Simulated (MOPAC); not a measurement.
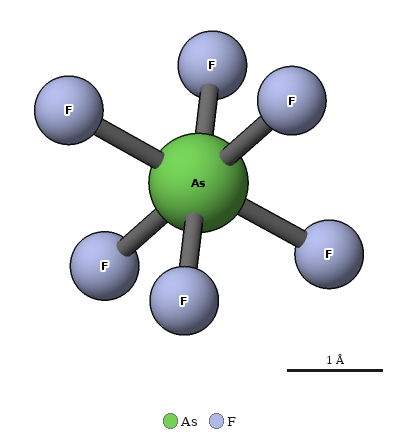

Fig. 1: The structure (ball-and-stick view, seen at an oblique angle). Bond lengths as drawn: As–F 1.69 Å.

**Property calculation, with input and output: AsF6 (charge −1)**

The run: property calculation of AsF6, charge −1, SMILES F[As-](F)(F)(F)(F)F. Method and program: PM6-D3, closed shell, dispersion D3, COSMO solvent dmso (MOPAC 23.2.5).

The geometry was optimised with PM6-D3.

**The program's output**
```
MOPAC v23.2.5
PM6-D3 CALCULATION RESULTS

 *  PM6-D3     - CORRECT DISPERSION USING D3 METHOD
 *
 *
 *
 *                 CHARGE ON SYSTEM = -1
 *
 *
 *
 *  EPS=46.8   - USE COSMO IMPLICIT SOLVATION MODEL
 *  1SCF       - DO 1 SCF AND THEN STOP
 *  THREADS=1  - MULTI-THREADING NOT USED
 *  PRTINT     - INTERATOMIC DISTANCES TO BE PRINTED
 *  AUX        - OUTPUT AUXILIARY INFORMATION
 *  BONDS      - FINAL BOND-ORDER MATRIX TO BE PRINTED
 *  MULLIK     - THE MULLIKEN ANALYSIS TO BE PERFORMED
PM6-D3 CHARGE=-1 1SCF MULLIK EPS=46.8 BONDS PRTINT AUX(PRECISION=9) THREADS=1
 PM6-D3 properties

   ATOM   CHEMICAL          X               Y               Z
  NUMBER   SYMBOL      (ANGSTROMS)     (ANGSTROMS)     (ANGSTROMS)

     1      As         -0.00177900  *  -0.01793400  *   0.00124300  *
     2       F         -0.00493300  *  -0.01826600  *   1.69396000  *
     3       F          0.00835500  *  -0.03326300  *  -1.69227000  *
     4       F          1.69218600  *  -0.02185600  *   0.00064100  *
     5       F         -1.69589500  *  -0.00795400  *  -0.01429800  *
     6       F          0.00396500  *   1.67515700  *  -0.00502500  *
     7       F         -0.00588000  *  -1.71132000  *   0.01278700  *

          CARTESIAN COORDINATES

    NO.       ATOM           X           Y           Z

     1        As         -0.0018     -0.0179      0.0012
     2         F         -0.0049     -0.0183      1.6940
     3         F          0.0084     -0.0333     -1.6923
     4         F          1.6922     -0.0219      0.0006
     5         F         -1.6959     -0.0080     -0.0143
     6         F          0.0040      1.6752     -0.0050
     7         F         -0.0059     -1.7113      0.0128

           Empirical Formula: As F6  =     7 atoms

      MOLECULAR POINT GROUP   :   Oh

      RHF CALCULATION, NO. OF DOUBLY OCCUPIED LEVELS = 24

            INTERATOMIC DISTANCES

                 As  1       F  2       F  3       F  4       F  5       F  6
 ------------------------------------------------------------------------------
    As    1   0.000000
     F    2   1.692720   0.000000
     F    3   1.693613   3.386289   0.000000
     F    4   1.693970   2.397406   2.387753   0.000000
     F    5   1.694217   2.403665   2.391798   3.388142   0.000000
     F    6   1.693112   2.398814   2.401148   2.393737   2.392169   0.000000
     F    7   1.693430   2.385954   2.392341   2.395384   2.399654   3.386538

                  F  7
 ------------------
     F    7   0.000000

 -------------------------------------------------------------------------------
 PM6-D3 CHARGE=-1 1SCF MULLIK EPS=46.8 BONDS PRTINT AUX(PRECISION=9) THREADS=1
 PM6-D3 properties

     1SCF WAS SPECIFIED, SO BFGS WAS NOT USED
     SCF FIELD WAS ACHIEVED

                              PM6-D3 CALCULATION

          FINAL HEAT OF FORMATION =       -500.16622 KCAL/MOL =   -2092.69548 KJ/MOL
          VAN DER WAALS AREA      =        116.84 SQUARE ANGSTROMS

          DIELECTRIC ENERGY       =         -2.36116 EV
          COSMO AREA              =        116.84 SQUARE ANGSTROMS
          COSMO VOLUME            =        106.46 CUBIC ANGSTROMS

          IONIZATION POTENTIAL    =         12.736694 EV
          HOMO LUMO ENERGIES (EV) =        -12.737 -0.351
          NO. OF FILLED LEVELS    =         24
          MOLECULAR WEIGHT        =        188.9120         POINT GROUP:  Oh

          MOLECULAR DIMENSIONS (Angstroms)

            Atom       Atom       Distance
            F     5    F     4     3.38814
            F     7    F     6     3.38654
            F     3    F     2     3.38629

          SCF CALCULATIONS        =          2

          WALL-CLOCK TIME         =      0.023 SECONDS
          COMPUTATION TIME        =      0.022 SECONDS

   ATOM   CHEMICAL          X               Y               Z
  NUMBER   SYMBOL      (ANGSTROMS)     (ANGSTROMS)     (ANGSTROMS)

     1      As         -0.00177900  *  -0.01793400  *   0.00124300  *
     2       F         -0.00493300  *  -0.01826600  *   1.69396000  *
     3       F          0.00835500  *  -0.03326300  *  -1.69227000  *
     4       F          1.69218600  *  -0.02185600  *   0.00064100  *
     5       F         -1.69589500  *  -0.00795400  *  -0.01429800  *
     6       F          0.00396500  *   1.67515700  *  -0.00502500  *
     7       F         -0.00588000  *  -1.71132000  *   0.01278700  *

                             CARTESIAN COORDINATES

   1   As       -0.001779000    -0.017934000     0.001243000
   2    F       -0.004933000    -0.018266000     1.693960000
   3    F        0.008355000    -0.033263000    -1.692270000
   4    F        1.692186000    -0.021856000     0.000641000
   5    F       -1.695895000    -0.007954000    -0.014298000
   6    F        0.003965000     1.675157000    -0.005025000
   7    F       -0.005880000    -1.711320000     0.012787000

            INTERATOMIC DISTANCES

                 As  1       F  2       F  3       F  4       F  5       F  6
 ------------------------------------------------------------------------------
    As    1   0.000000
     F    2   1.692720   0.000000
     F    3   1.693613   3.386289   0.000000
     F    4   1.693970   2.397406   2.387753   0.000000
     F    5   1.694217   2.403665   2.391798   3.388142   0.000000
     F    6   1.693112   2.398814   2.401148   2.393737   2.392169   0.000000
     F    7   1.693430   2.385954   2.392341   2.395384   2.399654   3.386538

                  F  7
 ------------------
     F    7   0.000000

           Empirical Formula: As F6  =     7 atoms

      MOLECULAR POINT GROUP   :   Oh

                  EIGENVALUES
 -39.13632 -39.13126 -39.12123 -38.93431 -38.92796 -37.30703 -18.36675 -16.97303
 -16.97056 -16.96988 -15.10579 -15.10233 -15.10143 -14.31423 -14.31295 -14.31168
 -14.18432 -14.18227 -14.18189 -13.55694 -13.55557 -13.55448 -12.73796 -12.73669
  -0.35076   2.89734   2.90103   2.90602  39.20158  39.20341  39.20711  40.38789
  40.38869

              NET ATOMIC CHARGES AND DIPOLE CONTRIBUTIONS

  ATOM NO.   TYPE          CHARGE      No. of ELECS.   s-Pop       p-Pop       d-Pop
    1         As           2.153655        2.8463     0.88708     1.75180     0.20746
    2          F          -0.524611        7.5246     1.94475     5.57986
    3          F          -0.526048        7.5260     1.94486     5.58119
    4          F          -0.526526        7.5265     1.94490     5.58162
    5          F          -0.525641        7.5256     1.94493     5.58071
    6          F          -0.524724        7.5247     1.94479     5.57993
    7          F          -0.526105        7.5261     1.94484     5.58126
 DIPOLE           X         Y         Z       TOTAL
 POINT-CHG.    -0.024     0.031     0.035     0.053
 HYBRID        -0.001     0.000     0.001     0.001
 SUM           -0.025     0.032     0.036     0.055

          ATOMIC ORBITAL ELECTRON POPULATIONS

     Atom    s        px        py        pz      x^2-y^2     xz        z^2       yz        xy
    1 As   0.88708   0.58398   0.58392   0.58389   0.06260   0.02741   0.06262   0.02743   0.02740
    2  F   1.94475   1.96262   1.96274   1.65450
    3  F   1.94486   1.96286   1.96276   1.65557
    4  F   1.94490   1.65588   1.96286   1.96289
    5  F   1.94493   1.65508   1.96284   1.96280
    6  F   1.94479   1.96275   1.65451   1.96267
    7  F   1.94484   1.96277   1.65563   1.96286

          BONDING CONTRIBUTION OF EACH M.O.

  0.3160  0.3162  0.3158  0.2186  0.2185  0.1518  1.3121  0.8064  0.8067  0.8069
  0.1275  0.1274  0.1274  0.0745  0.0744  0.0744  0.0745  0.0744  0.0744  0.3988
  0.3990  0.3991  0.6910  0.6905 -2.4381 -1.8154 -1.8152 -1.8155 -0.1079 -0.1078
 -0.1079 -0.2343 -0.2342

            (VALENCIES)   BOND ORDERS

     1 As     (3.873)     2  F 0.647     6  F 0.647     5  F 0.645     3  F 0.645     7  F 0.645     4  F 0.644

     2  F     (0.802)     1 As 0.647     7  F 0.037     6  F 0.036     4  F 0.036     5  F 0.036     3  F 0.011

     3  F     (0.800)     1 As 0.645     4  F 0.036     5  F 0.036     7  F 0.036     6  F 0.036     2  F 0.011

     4  F     (0.799)     1 As 0.644     3  F 0.036     6  F 0.036     2  F 0.036     7  F 0.036     5  F 0.011

     5  F     (0.800)     1 As 0.645     6  F 0.036     3  F 0.036     7  F 0.036     2  F 0.036     4  F 0.011

     6  F     (0.802)     1 As 0.647     5  F 0.036     4  F 0.036     2  F 0.036     3  F 0.036     7  F 0.011

     7  F     (0.800)     1 As 0.645     2  F 0.037     3  F 0.036     5  F 0.036     4  F 0.036     6  F 0.011

           MULLIKEN POPULATION ANALYSIS

        MULLIKEN POPULATIONS AND CHARGES

      NO.  ATOM   POPULATION      CHARGE
        1   As     2.419756      2.580244
        2    F     7.595814     -0.595814
        3    F     7.597125     -0.597125
        4    F     7.597562     -0.597562
        5    F     7.596659     -0.596659
        6    F     7.595875     -0.595875
        7    F     7.597209     -0.597209

 *                    *
 * JOB ENDED NORMALLY *
 *                    *

 TOTAL JOB TIME:             0.03 SECONDS

 == MOPAC DONE ==
```

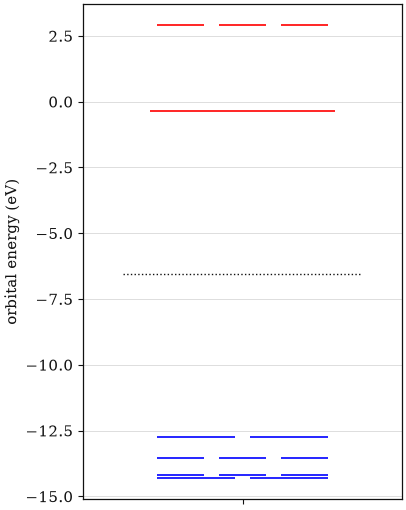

Fig. 2: Orbital energies near the frontier; the dotted line parts filled from empty levels, and levels within 0.02 eV of each other stand side by side. Highest filled −12.74 eV, lowest empty −0.35 eV, 12.39 eV apart.

This output came from the following input.

**The input (run.mop)**
```
PM6-D3 CHARGE=-1 1SCF MULLIK EPS=46.8 BONDS PRTINT AUX(PRECISION=9) THREADS=1
PM6-D3 properties

As    -0.001779 +1    -0.017934 +1     0.001243 +1
F     -0.004933 +1    -0.018266 +1     1.693960 +1
F      0.008355 +1    -0.033263 +1    -1.692270 +1
F      1.692186 +1    -0.021856 +1     0.000641 +1
F     -1.695895 +1    -0.007954 +1    -0.014298 +1
F      0.003965 +1     1.675157 +1    -0.005025 +1
F     -0.005880 +1    -1.711320 +1     0.012787 +1
```

Run as:
```bash
mopac run.mop
```

**Results in brief**

```tsv
quantity	value
outcome	converged
heat of formation	−500.17 kcal/mol
basis functions	33
HOMO	−12.74 eV
LUMO	−0.35 eV
hardware	1 thread of Arm Neoverse N1, 54 GiB of memory available, shared host
peak memory	0.12 GiB
```

**Notes**

MOPAC's energies along a path are heats of formation.
